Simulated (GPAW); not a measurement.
**Calculation of the molecule and its ions of GeH₃S**

System: GeH₃S, multiplicity 2.
Method: PBE/dzp, UKS, scalar-relativistic datasets (GPAW 26.7.0).

The geometry comes from this level: PBE0-D4/def2-TZVP.

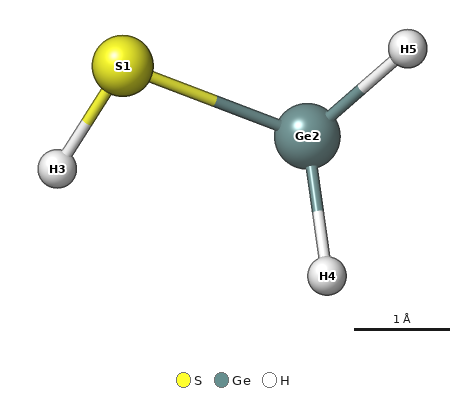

*The structure as given in the input (ball-and-stick view, seen on its broad side; atoms are numbered from 1 in the order of the input). Sticks mark near contacts.*

Bond lengths as drawn: Ge–H 1.55 Å, Ge–S 2.22 Å and H–S 1.34 Å.

## The input (run.py)
```python
from ase.io import read
from gpaw import GPAW

atoms = read('geh3s.xyz')
atoms.center(vacuum=4.5)

energies = {}
for name, charge, unpaired in [('neutral', 0, 1), ('oxidised', 1, 0)]:
    atoms.set_initial_magnetic_moments([unpaired / len(atoms)] * len(atoms))
    gpaw_calc = GPAW(mode='lcao',
                     occupations={'name': 'fermi-dirac', 'width': 0.01, 'fixmagmom': unpaired > 0},
                     charge=charge,
                     maxiter=100,
                     symmetry='off',
                     h=0.22,
                     basis='dzp',
                     xc='PBE',
                     txt=f'{name}.txt')
    atoms.calc = gpaw_calc
    energies[name] = atoms.get_potential_energy()
    print(f'{name:10} {energies[name]:12.5f} eV')

ip = energies['oxidised'] - energies['neutral']
print(f'Vertical IP = {ip:.3f} eV')
```

## File geh3s.xyz
```
5

S      1.138600    -0.803200     0.659500
Ge    -0.389500     0.679300     0.030100
H      0.246200    -1.778900     0.894600
H     -1.364100     0.019600    -0.978800
H      0.418600     1.809400    -0.646900
```

Command:
```bash
python3 -u run.py | tee run.out
```

## The program's output
```
neutral       -16.42097 eV
oxidised       -8.52293 eV
Vertical IP = 7.898 eV
```

## Results in brief

```csv
quantity,value
outcome,converged
ionisation energy,7.90 eV
hardware,"1 thread of Intel Xeon @ 2.50GHz (Skylake/Cascade Lake), 189 GiB of memory available, shared host"
wall time,49 s
peak memory,0.55 GiB
```

## Remarks

On so coarse a grid the energy depends on the position of the molecule, which gives spurious forces.
